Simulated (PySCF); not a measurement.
**Geometry relaxation of B2Cl4O**

The run: geometry relaxation of B2Cl4O, SMILES ClB(Cl)OB(Cl)Cl. Method and program: PBE0-D3(BJ)/def2-SVP geometry optimisation, gas phase (PySCF 2.14.0).

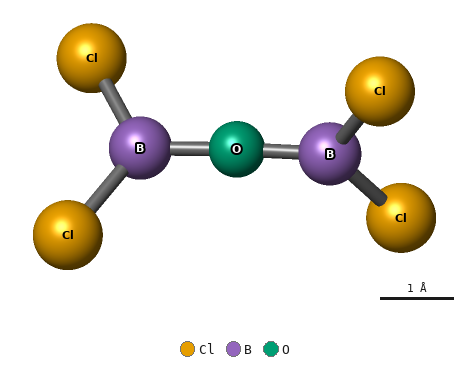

*The input geometry (ball-and-stick view, seen at a tilt).*

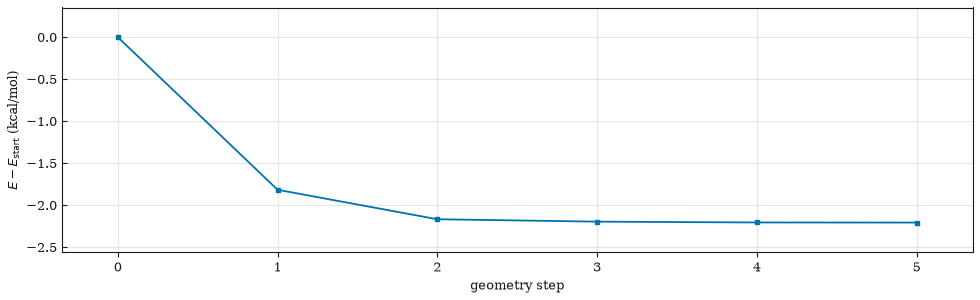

*Progress of the relaxation, step by step (steps are counted from 0).*

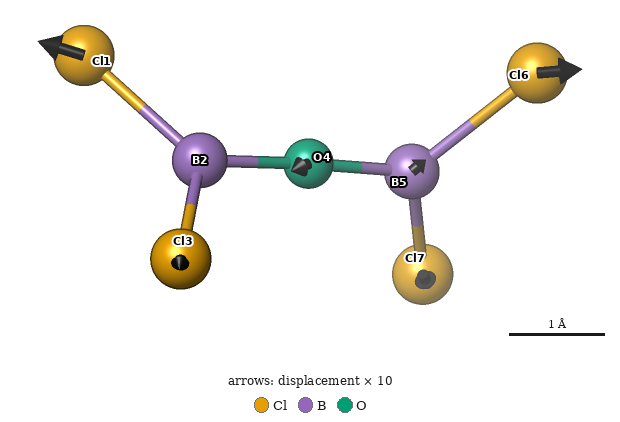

*The starting structure with the displacements as black arrows, magnified 10 times (ball-and-stick view, seen at a tilt). The two geometries are laid on each other by the best rigid fit.*

The atom that moves furthest after the best rigid fit is Cl1 (0.052 Å). Largest moves by element: Cl 0.052 Å, O 0.024 Å, B 0.020 Å. Distances before and after: Cl1–B2 1.706 → 1.750 Å, O4–B5 1.299 → 1.333 Å, B5–Cl7 1.717 → 1.750 Å, B2–O4 1.352 → 1.333 Å. After 5 geometry steps the energy has fallen by 2.21 kcal/mol. Largest force component: 2.1 eV/Å at the start, 0.012 eV/Å at the end. (Atoms are counted from 1 in the order of the input.)

These pictures come from the run below.

**Input**
```
{"job": {"xc": "PBE0", "basis": "def2-SVP", "d3": "d3bj", "grid": 2, "kind": "geom", "shake": 0.01}, "charge": 0, "multiplicity": 1}
Cl    -1.510886     1.557388     1.466923
B     -1.025176     0.048555     0.836994
Cl    -1.844569    -1.409574     1.289184
O      0.033203     0.001904    -0.003440
B      1.016773    -0.059840    -0.849412
Cl     2.619905    -0.237958    -0.223324
Cl     0.741367     0.065521    -2.539773
```

The first line tells a small driver script what to run in PySCF; the rest is the geometry in Å.

Run as:
```bash
OMP_NUM_THREADS=1 python <driver script> task.json out
```

**Log**
```
step   0  E = -1964.58791585  max force = 0.040239
step   1  E = -1964.59081028  max force = 0.015628
step   2  E = -1964.59136917  max force = 0.003762
step   3  E = -1964.59141473  max force = 0.001087
step   4  E = -1964.59143031  max force = 0.000452
step   5  E = -1964.59143209  max force = 0.000229
optimisation converged
```

**Trajectory as extended XYZ (Å, eV, eV/Å), 6 frames, from step=0 to step=5**
```
7
Properties=species:S:1:pos:R:3:forces:R:3 step=0 energy=-53459.16015
Cl   -1.5109    1.5574    1.4669   -0.3726   1.0436   0.4242
B    -1.0252    0.0486    0.8370    1.0355  -0.5296  -0.8071
Cl   -1.8446   -1.4096    1.2892   -0.1637  -0.4044   0.0384
O     0.0332    0.0019   -0.0034   -2.0692  -0.0297   1.4566
B     1.0168   -0.0598   -0.8494    0.9229  -0.0140  -0.2765
Cl    2.6199   -0.2380   -0.2233    0.8133  -0.1129   0.1682
Cl    0.7414    0.0655   -2.5398   -0.1662   0.0470  -1.0038
7
Properties=species:S:1:pos:R:3:forces:R:3 step=1 energy=-53459.23891
Cl   -1.5470    1.5512    1.5065    0.1706  -0.4673  -0.1975
B    -1.0170   -0.0132    0.8558   -0.8036   0.3463   0.6563
Cl   -1.8675   -1.4816    1.3087    0.0783   0.1334  -0.0316
O     0.0075   -0.0686    0.0307    0.5887  -0.0149  -0.4254
B     1.0351   -0.1281   -0.8171    0.0855   0.0044  -0.3412
Cl    2.6692   -0.3272   -0.2101   -0.1883   0.0232  -0.0510
Cl    0.7378   -0.0076   -2.5534    0.0689  -0.0251   0.3904
7
Properties=species:S:1:pos:R:3:forces:R:3 step=2 energy=-53459.25412
Cl   -1.5417    1.5401    1.5052    0.0685  -0.1735  -0.0932
B    -1.0251   -0.0119    0.8568   -0.1761   0.1681   0.1935
Cl   -1.8685   -1.4758    1.3178    0.0377   0.0247  -0.0356
O     0.0097   -0.0683    0.0235    0.0464  -0.0174  -0.0629
B     1.0363   -0.1278   -0.8249   -0.0172   0.0090  -0.0939
Cl    2.6597   -0.3251   -0.2067    0.0218  -0.0032  -0.0054
Cl    0.7477   -0.0063   -2.5504    0.0189  -0.0077   0.0976
7
Properties=species:S:1:pos:R:3:forces:R:3 step=3 energy=-53459.25536
Cl   -1.5407    1.5415    1.4931   -0.0184  -0.0259   0.0217
B    -1.0282   -0.0094    0.8641    0.0215   0.0417  -0.0559
Cl   -1.8665   -1.4788    1.3075   -0.0144   0.0017   0.0253
O     0.0096   -0.0670    0.0288    0.0481  -0.0196   0.0231
B     1.0365   -0.1275   -0.8197   -0.0504   0.0008   0.0051
Cl    2.6643   -0.3271   -0.2134    0.0162  -0.0026   0.0305
Cl    0.7432   -0.0067   -2.5393   -0.0026   0.0040  -0.0499
7
Properties=species:S:1:pos:R:3:forces:R:3 step=4 energy=-53459.25578
Cl   -1.5431    1.5372    1.4985   -0.0043   0.0168   0.0025
B    -1.0279   -0.0080    0.8603    0.0226   0.0121  -0.0159
Cl   -1.8654   -1.4750    1.3133   -0.0064  -0.0233   0.0009
O     0.0097   -0.0664    0.0250   -0.0126  -0.0039   0.0022
B     1.0359   -0.1278   -0.8241   -0.0166   0.0001   0.0218
Cl    2.6601   -0.3281   -0.2061    0.0159  -0.0019  -0.0030
Cl    0.7488   -0.0071   -2.5456    0.0014   0.0002  -0.0084
7
Properties=species:S:1:pos:R:3:forces:R:3 step=5 energy=-53459.25583
Cl   -1.5447    1.5386    1.4974    0.0003  -0.0051  -0.0054
B    -1.0286   -0.0074    0.8598    0.0010   0.0118   0.0052
Cl   -1.8656   -1.4758    1.3122   -0.0014  -0.0044  -0.0015
O     0.0098   -0.0662    0.0258    0.0065  -0.0021   0.0021
B     1.0364   -0.1281   -0.8224   -0.0080   0.0008  -0.0012
Cl    2.6620   -0.3290   -0.2071   -0.0003  -0.0005   0.0022
Cl    0.7488   -0.0073   -2.5443    0.0019  -0.0004  -0.0014
```

**Summary**

| quantity | value |
| --- | --- |
| outcome | converged |
| total energy | −1964.591432 hartree |
| dipole moment | 0.01 D |
| point group | D2d |
| hardware | 1 CPU thread, shared host |
| wall time | 45 s |
| peak memory | 0.57 GiB |

Hardware: one thread of Arm Neoverse V1. The machine was shared with other jobs.
